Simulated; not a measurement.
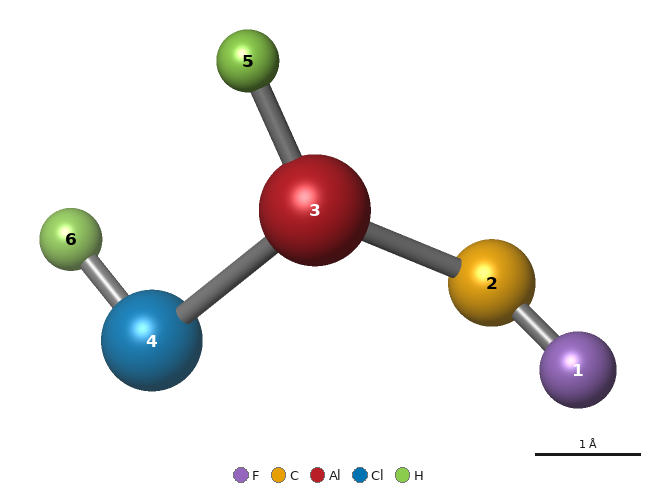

Numbered structure. Charge +1, singlet. The computed structure is the end point of a PBE0-D4/def2-TZVP optimisation. No frequency run is at hand to confirm it as a minimum.

List the bonds and their lengths.

```json
{"bond": "F1–C2", "length (Å)": "1.249"}
{"bond": "C2–Al3", "length (Å)": "2.008"}
{"bond": "Al3–Cl4", "length (Å)": "2.405"}
{"bond": "Al3–H5", "length (Å)": "1.564"}
{"bond": "Cl4–H6", "length (Å)": "1.296"}
```

The PBE0-D4/def2-TZVP run behind this (6 atoms in its input) took 38 s of wall time on 2 threads of Intel Xeon Platinum 8488C. The host was shared with other jobs. The program was a development build.
